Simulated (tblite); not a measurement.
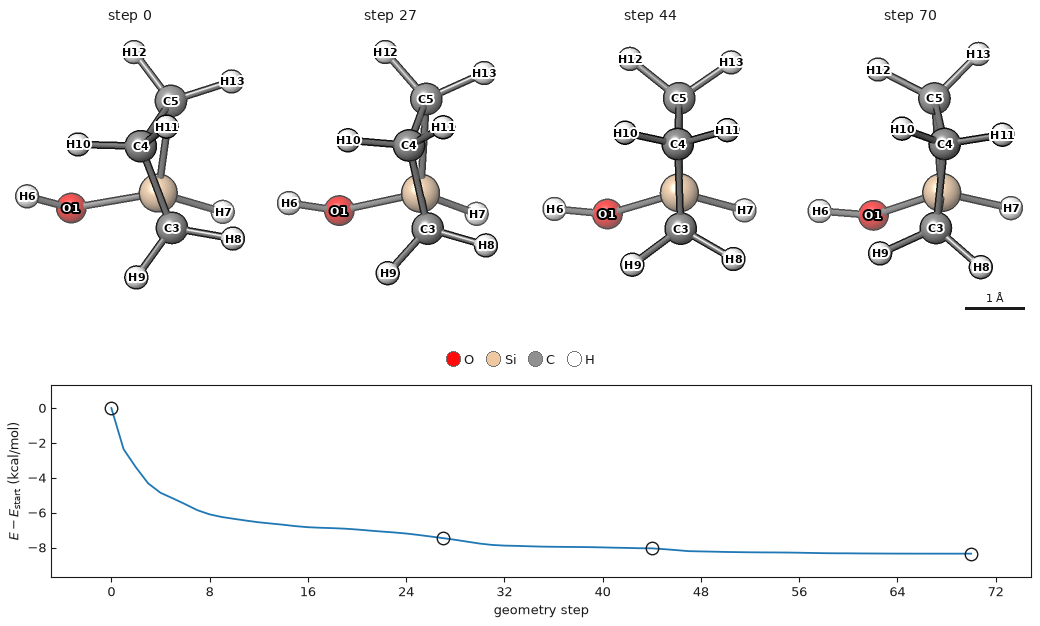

Frames of a relaxation of C₃H₈OSi, marked on the history of the run. The picture is a ball-and-stick view, seen from a free direction.

Level of theory: tblite 0.8.0, GFN2-xTB geometry optimisation, gas phase. 

Describe the path.

Answer. The atom that moves furthest after the best rigid fit is an H atom (1.09 Å). By element the largest moves are H 1.09 Å, O 0.55 Å, C 0.43 Å, Si 0.07 Å. Some distances before and after: H–Si 1.489 → 1.453 Å, C–C 1.579 → 1.544 Å, C–Si 1.878 → 1.912 Å, O–Si 1.654 → 1.629 Å. Among the angles between lasting bonds that change: O–Si–H 112.8° → 101.1°, Si–O–H 115.6° → 121.8°, Si–C–H 113.2° → 118.4°. Among other motions, torsion angles change about C–C by about 45°, C–C by about 45°, C–Si by about 35°. After 70 geometry steps the energy has fallen by 8.35 kcal/mol. The run took 0.9 s on 1 thread of Intel(R) Xeon(R) Processor @ 2.50GHz, on a shared host. From step 0 to 27: an H atom moves most (0.36 Å), energy −7.46 kcal/mol. From step 27 to 44: an H atom moves most (0.49 Å), energy −0.59 kcal/mol. From step 44 to 70: H atoms move most (0.35 Å), energy −0.31 kcal/mol.
